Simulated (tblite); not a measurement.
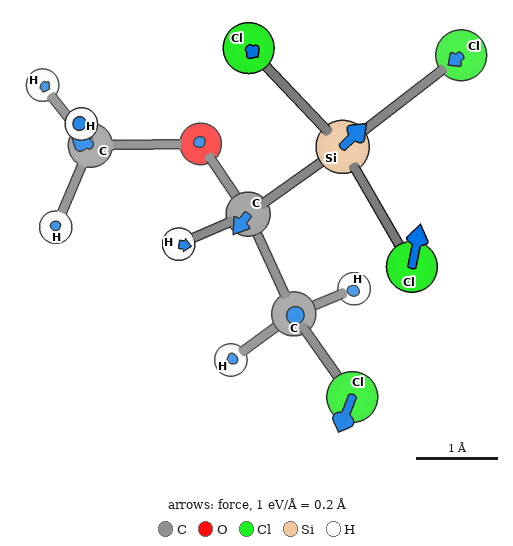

Starting geometry of C3H6Cl4OSi with the computed forces as blue arrows. The picture is a ball-and-stick view, seen at a tilt.

The calculation used tblite, GFN2-xTB geometry optimisation, gas phase. 

### Is this structure relaxed? If not, where do the atoms go?

It isn't relaxed: the largest force vector, on a Cl atom, is 3.42 eV/Å. The final displacements follow the starting forces only in part (cosine between the two patterns 0.31). The energy falls by 33.7 kcal/mol in 162 geometry steps. The largest move after the best rigid fit is that of an H atom, 1.12 Å. By element the largest moves are H 1.12 Å, Cl 0.92 Å, O 0.68 Å, C 0.34 Å, Si 0.23 Å. Some distances before and after: Cl–Cl 2.515 → 3.499 Å, Cl–Si 3.150 → 3.360 Å, Cl–Si 2.117 → 2.008 Å, Cl–Si 2.100 → 2.013 Å. Among the angles between lasting bonds that change: C–O–C 106.0° → 115.5°, O–C–Si 113.9° → 104.9°, O–C–H 115.0° → 106.0°. Among other motions, groups turn about C–O by about 40°, C–Si by about 35°.

The GFN2-xTB geometry optimisation behind this (15 atoms in its input) took 2.1 s on one thread of Arm Neoverse V1, with a peak memory of 0.18 GiB. The host was shared with other jobs.
